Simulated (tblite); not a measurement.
Geometry relaxation, with input and output: C₅H₉NOSi

The run: geometry relaxation of C₅H₉NOSi. Method and program: GFN2-xTB geometry optimisation, gas phase (tblite 0.8.0).

It belongs to a series of runs on one base structure; here: C replaced by Si.

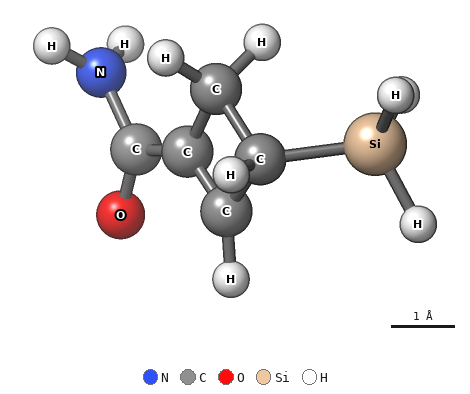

**Figure 1.** The starting structure (ball-and-stick view, seen at a tilt).

**Summary**

```csv
quantity,value
outcome,converged
total energy,−652.0906 eV
hardware,"1 CPU thread, shared host"
wall time,0.76 s
peak memory,0.18 GiB
```

**Input**
```
{"job": {"kind": "relax", "xc": "GFN2-xTB", "basis": "xTB"}, "charge": 0, "multiplicity": 1}
N      2.987900    -0.057800     0.814300
C      2.040700    -0.865900     0.101900
O      2.425200    -2.054300    -0.183100
C      0.720100    -0.353400    -0.255200
C     -0.297400    -0.875100    -0.861200
C     -1.156800     0.297700    -0.779200
Si    -2.654700     0.173400     0.299000
C      0.018000     0.911400    -0.052300
H      3.200800    -0.256800     1.818200
H      3.429200     0.742900     0.291200
H     -0.453600    -1.871200    -1.317100
H     -1.329400     0.739500    -1.778200
H     -3.416600     1.423900     0.152700
H     -2.241400     0.059400     1.704300
H     -3.512700    -0.918600    -0.132800
H     -0.233000     1.126900     1.028900
H      0.466600     1.790100    -0.562300
```

The first line tells a small driver script what to run in tblite; the rest is the geometry in Å.

Launch command:
```bash
OMP_NUM_THREADS=1 python <driver script> task.json out
```

**Output**
```
step      E/eV     max force
  0    -650.59322    4.943
  1    -650.94082    4.090
  2    -651.18183    0.860
  3    -651.22848    1.048
  4    -651.28729    0.687
  5    -651.38689    0.909
  6    -651.45533    1.047
  7    -651.51328    0.841
  8    -651.58858    0.695
  9    -651.63248    0.623
 10    -651.68656    0.719
 11    -651.71653    1.027
 12    -651.74927    0.456
 13    -651.77228    0.459
 14    -651.80292    0.430
 15    -651.82483    0.420
 16    -651.85486    0.542
 17    -651.88753    0.618
 18    -651.93029    0.673
 19    -651.97067    0.609
 20    -651.98786    1.034
 21    -652.00895    0.611
 22    -652.02451    0.196
 23    -652.03697    0.387
 24    -652.04388    0.317
 25    -652.05036    0.200
 26    -652.05502    0.199
 27    -652.06051    0.190
 28    -652.06319    0.389
 29    -652.06513    0.181
 30    -652.06699    0.089
 31    -652.06856    0.075
 32    -652.06998    0.082
 33    -652.07089    0.064
 34    -652.07171    0.065
 35    -652.07231    0.066
 36    -652.07302    0.063
 37    -652.07378    0.064
 38    -652.07463    0.078
 39    -652.07550    0.076
 40    -652.07628    0.060
 41    -652.07692    0.059
 42    -652.07743    0.044
 43    -652.07780    0.045
 44    -652.07811    0.047
 45    -652.07844    0.040
 46    -652.07881    0.050
 47    -652.07920    0.047
 48    -652.07954    0.045
 49    -652.07984    0.045
 50    -652.08012    0.038
 51    -652.08041    0.047
 52    -652.08076    0.047
 53    -652.08120    0.056
 54    -652.08176    0.063
 55    -652.08232    0.050
 56    -652.08274    0.046
 57    -652.08301    0.043
 58    -652.08328    0.047
 59    -652.08372    0.064
 60    -652.08439    0.086
 61    -652.08524    0.087
 62    -652.08602    0.078
 63    -652.08661    0.057
 64    -652.08707    0.060
 65    -652.08750    0.085
 66    -652.08785    0.035
 67    -652.08804    0.030
 68    -652.08815    0.032
 69    -652.08828    0.030
 70    -652.08848    0.029
 71    -652.08865    0.030
 72    -652.08876    0.022
 73    -652.08884    0.021
 74    -652.08892    0.023
 75    -652.08904    0.028
 76    -652.08915    0.030
 77    -652.08925    0.033
 78    -652.08933    0.020
 79    -652.08939    0.017
 80    -652.08943    0.015
 81    -652.08946    0.014
 82    -652.08949    0.018
 83    -652.08953    0.018
 84    -652.08957    0.019
 85    -652.08961    0.020
 86    -652.08963    0.016
 87    -652.08966    0.014
 88    -652.08970    0.015
 89    -652.08975    0.021
 90    -652.08980    0.021
 91    -652.08983    0.012
 92    -652.08985    0.011
 93    -652.08987    0.011
 94    -652.08991    0.020
 95    -652.08997    0.030
 96    -652.09006    0.031
 97    -652.09014    0.021
 98    -652.09020    0.015
 99    -652.09023    0.014
100    -652.09027    0.019
101    -652.09033    0.021
102    -652.09039    0.018
103    -652.09044    0.015
104    -652.09048    0.016
105    -652.09052    0.013
106    -652.09054    0.014
107    -652.09057    0.015
108    -652.09060    0.013
109    -652.09062    0.009
```

**Trajectory as extended XYZ (Å, eV, eV/Å), 6 of the 110 frames kept, from step=0 to step=109**
```
17
Properties=species:S:1:pos:R:3:forces:R:3 step=0 energy=-650.59322
N     2.9879   -0.0578    0.8143   -0.4550   0.8570  -0.1760
C     2.0407   -0.8659    0.1019    2.4540  -3.3620  -0.1510
O     2.4252   -2.0543   -0.1831   -1.8040   3.5210   0.9550
C     0.7201   -0.3534   -0.2552    3.6610   0.1700   1.3190
C    -0.2974   -0.8751   -0.8612   -2.0070  -3.8340  -2.3890
C    -1.1568    0.2977   -0.7792   -0.2900   0.5440  -1.2450
Si   -2.6547    0.1734    0.2990   -1.2680   0.1750   0.5490
C     0.0180    0.9114   -0.0523    0.3790   2.8100   1.4850
H     3.2008   -0.2568    1.8182    0.0220   0.2270  -1.9180
H     3.4292    0.7429    0.2912   -0.9350  -1.2360   1.3520
H    -0.4536   -1.8712   -1.3171    0.0250   0.6880   0.3300
H    -1.3294    0.7395   -1.7782   -0.1820  -0.1170   0.4270
H    -3.4166    1.4239    0.1527    0.0800  -0.0270   0.0310
H    -2.2414    0.0594    1.7043   -0.0480  -0.1360  -0.1190
H    -3.5127   -0.9186   -0.1328   -0.0110  -0.1790   0.0100
H    -0.2330    1.1269    1.0289    0.6010   0.1990  -1.0340
H     0.4666    1.7901   -0.5623   -0.2240  -0.3000   0.5730
17
Properties=species:S:1:pos:R:3:forces:R:3 step=22 energy=-652.02451
N     2.8749   -0.0536    0.8539    0.0490  -0.0620  -0.0190
C     2.0313   -0.9365    0.2317    0.1620   0.0110   0.0350
O     2.2734   -2.1275    0.2024    0.0020  -0.0100   0.0160
C     0.7898   -0.3633   -0.2919   -0.0720  -0.0110  -0.0530
C    -0.2747   -0.8945   -0.9213   -0.0310   0.0570   0.0960
C    -1.1154    0.3348   -0.7849   -0.0220  -0.0450   0.0060
Si   -2.6770    0.1558    0.3059    0.0710   0.0000  -0.1330
C     0.1265    0.9765   -0.1021   -0.1770   0.0300  -0.0090
H     3.7247   -0.4283    1.2539   -0.1220   0.0050  -0.1530
H     2.8660    0.9335    0.6647   -0.1790  -0.0370   0.0170
H    -0.4954   -1.8576   -1.3467    0.0750   0.0360   0.0330
H    -1.3921    0.8046   -1.7349    0.0620  -0.0650   0.0590
H    -3.4294    1.3978    0.1641   -0.0380   0.1480   0.0400
H    -2.3240   -0.0677    1.7022    0.0820  -0.0200   0.0460
H    -3.5025   -0.9381   -0.1891   -0.0030  -0.1130  -0.0580
H    -0.0079    1.2542    0.9402   -0.0430   0.1140   0.0620
H     0.5247    1.8220   -0.6589    0.1850  -0.0370   0.0140
17
Properties=species:S:1:pos:R:3:forces:R:3 step=44 energy=-652.07811
N     2.8870   -0.0493    0.7722    0.0150  -0.0180   0.0080
C     2.0194   -0.9606    0.2524   -0.0220   0.0050   0.0110
O     2.2912   -2.1434    0.1876    0.0090   0.0070  -0.0250
C     0.7462   -0.3940   -0.2029    0.0110  -0.0030  -0.0050
C    -0.3039   -0.9053   -0.8640    0.0060  -0.0010  -0.0020
C    -1.1084    0.3526   -0.7935    0.0070  -0.0170  -0.0050
Si   -2.6758    0.1724    0.2766    0.0020  -0.0040  -0.0030
C     0.1253    0.9777   -0.0846    0.0130  -0.0200   0.0040
H     3.7841   -0.3710    1.0947   -0.0150   0.0180   0.0010
H     2.6758    0.9305    0.8148   -0.0180  -0.0040  -0.0060
H    -0.5186   -1.8701   -1.2858    0.0120   0.0120   0.0230
H    -1.3327    0.8001   -1.7632   -0.0230  -0.0220   0.0020
H    -3.4288    1.4275    0.2239    0.0140   0.0100   0.0050
H    -2.2616   -0.1124    1.6509   -0.0150  -0.0040  -0.0110
H    -3.4759   -0.9295   -0.2560   -0.0080   0.0190  -0.0090
H    -0.0555    1.3324    0.9302    0.0410   0.0160  -0.0170
H     0.6251    1.7544   -0.6640   -0.0280   0.0070   0.0280
17
Properties=species:S:1:pos:R:3:forces:R:3 step=65 energy=-652.08750
N     2.8669   -0.0258    0.8120   -0.0080  -0.0420  -0.0310
C     2.0669   -0.9484    0.2089   -0.0030  -0.0210  -0.0050
O     2.4150   -2.1019    0.0456   -0.0250   0.0800   0.0140
C     0.7647   -0.4183   -0.2078   -0.0150   0.0080   0.0190
C    -0.3033   -0.9574   -0.8158    0.0050   0.0140  -0.0120
C    -1.1086    0.3022   -0.7731   -0.0020  -0.0060  -0.0030
Si   -2.6953    0.2012    0.2786    0.0340   0.0080  -0.0250
C     0.1358    0.9515   -0.1036   -0.0390  -0.0050  -0.0130
H     3.7923   -0.2973    1.0955    0.0130  -0.0020   0.0150
H     2.5891    0.9337    0.9012    0.0060   0.0180   0.0100
H    -0.5264   -1.9406   -1.1882    0.0060   0.0260   0.0070
H    -1.3360    0.7158   -1.7585    0.0110  -0.0310   0.0110
H    -3.3073    1.5320    0.2991   -0.0040   0.0000   0.0010
H    -2.3587   -0.2128    1.6388    0.0280  -0.0070   0.0130
H    -3.5838   -0.7761   -0.3468   -0.0270   0.0080  -0.0060
H    -0.0298    1.3263    0.9072    0.0260  -0.0250  -0.0100
H     0.6115    1.7278   -0.7041   -0.0060  -0.0220   0.0150
17
Properties=species:S:1:pos:R:3:forces:R:3 step=87 energy=-652.08966
N     2.8787   -0.0123    0.7926   -0.0050  -0.0070   0.0030
C     2.0708   -0.9377    0.2059    0.0020  -0.0060  -0.0040
O     2.4212   -2.0894    0.0398    0.0030   0.0000   0.0070
C     0.7645   -0.4169   -0.2071   -0.0020  -0.0060  -0.0010
C    -0.2983   -0.9686   -0.8124   -0.0040   0.0050   0.0030
C    -1.1120    0.2856   -0.7814   -0.0060  -0.0010  -0.0010
Si   -2.6939    0.2059    0.2753   -0.0110  -0.0050   0.0080
C     0.1245    0.9468   -0.1108    0.0040  -0.0010  -0.0010
H     3.7929   -0.2924    1.1046   -0.0110   0.0000  -0.0030
H     2.5808    0.9342    0.9392    0.0030   0.0100  -0.0010
H    -0.5139   -1.9559   -1.1768    0.0030   0.0100  -0.0020
H    -1.3355    0.6862   -1.7720    0.0020  -0.0030  -0.0060
H    -3.2683    1.5530    0.3323    0.0090  -0.0050   0.0020
H    -2.3418   -0.2452    1.6211    0.0030  -0.0050   0.0010
H    -3.6311   -0.7239   -0.3533    0.0050   0.0050  -0.0020
H    -0.0429    1.3174    0.9006    0.0020   0.0040   0.0010
H     0.5974    1.7253   -0.7086    0.0030   0.0040  -0.0040
17
Properties=species:S:1:pos:R:3:forces:R:3 step=109 energy=-652.09062
N     2.8620   -0.0075    0.8131   -0.0030   0.0030  -0.0060
C     2.0606   -0.9362    0.2223    0.0000  -0.0020  -0.0010
O     2.4077   -2.0920    0.0790    0.0030   0.0040   0.0030
C     0.7615   -0.4158   -0.2127   -0.0010   0.0000  -0.0030
C    -0.2972   -0.9693   -0.8238    0.0030   0.0040   0.0030
C    -1.1141    0.2827   -0.7946    0.0050   0.0010   0.0010
Si   -2.6812    0.1976    0.2848    0.0050   0.0050  -0.0030
C     0.1227    0.9491   -0.1291   -0.0010   0.0020   0.0000
H     3.7764   -0.2849    1.1262    0.0000  -0.0010   0.0030
H     2.5803    0.9500    0.9158   -0.0010  -0.0060  -0.0030
H    -0.5067   -1.9566   -1.1909   -0.0080   0.0030   0.0020
H    -1.3485    0.6813   -1.7835    0.0030  -0.0050   0.0030
H    -3.2159    1.5569    0.4021    0.0000  -0.0030   0.0030
H    -2.3165   -0.3141    1.6051   -0.0020  -0.0020  -0.0010
H    -3.6517   -0.6812   -0.3653    0.0000  -0.0030  -0.0020
H    -0.0431    1.3329    0.8777    0.0000   0.0010   0.0000
H     0.5969    1.7191   -0.7371   -0.0020   0.0010   0.0010
```

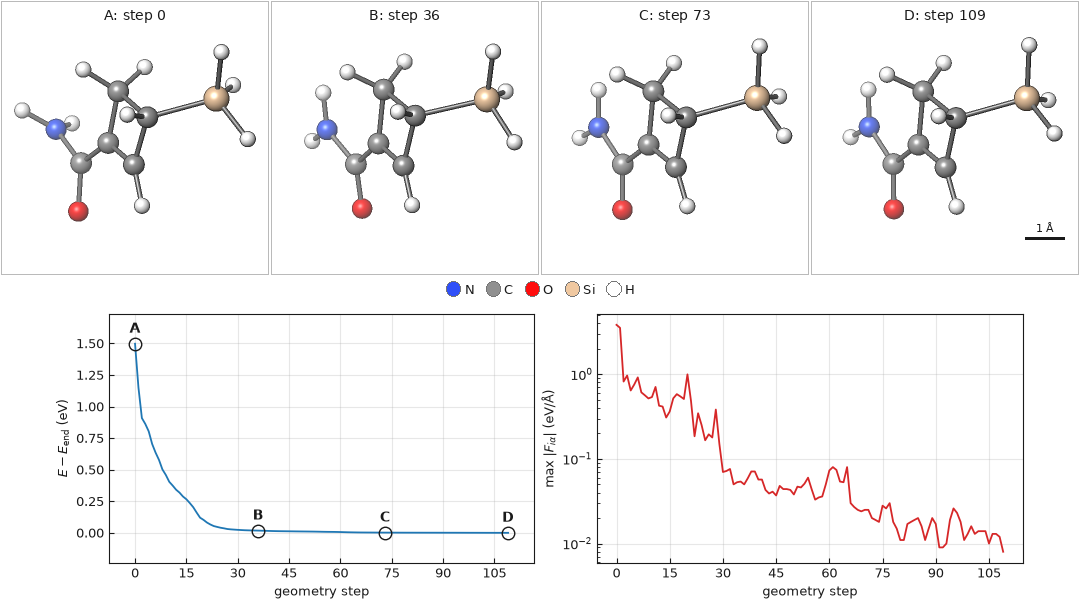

**Figure 2.** Frames of the relaxation (ball-and-stick view, seen at a tilt) above the curves, on which the letters mark them (steps are counted from 0).

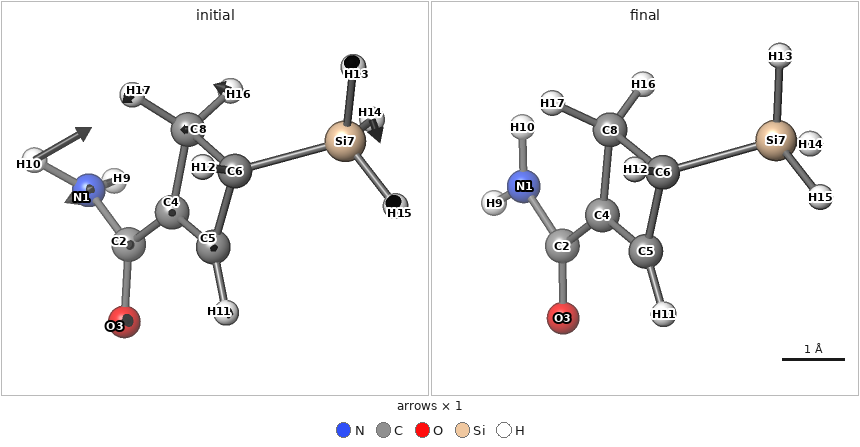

**Figure 3.** Before (left) and after (right) the relaxation, at one scale (ball-and-stick view, seen at a tilt). The black arrows give the displacements, at true length. The largest move after the best rigid fit is that of H10, 1.08 Å. By element the largest moves are H 1.08 Å, O 0.24 Å, N 0.14 Å, C 0.13 Å, Si 0.03 Å. Among the contacts that change: N1–C2 1.434 → 1.362 Å, C2–O3 1.281 → 1.215 Å, C6–Si7 1.850 → 1.905 Å, N1–H10 1.053 → 1.003 Å. Among the angles that change: N1–C2–C4 121.4° → 114.1°, N1–C2–O3 115.8° → 122.1°, C2–N1–H10 117.3° → 122.0°. Over 109 geometry steps the energy falls by 1.497 eV. Largest force component: 3.8 eV/Å at the start, 0.008 eV/Å at the end. (Atoms are counted from 1 in the order of the input.)

Hardware: one thread of Arm Neoverse V1. The machine was shared with other jobs.
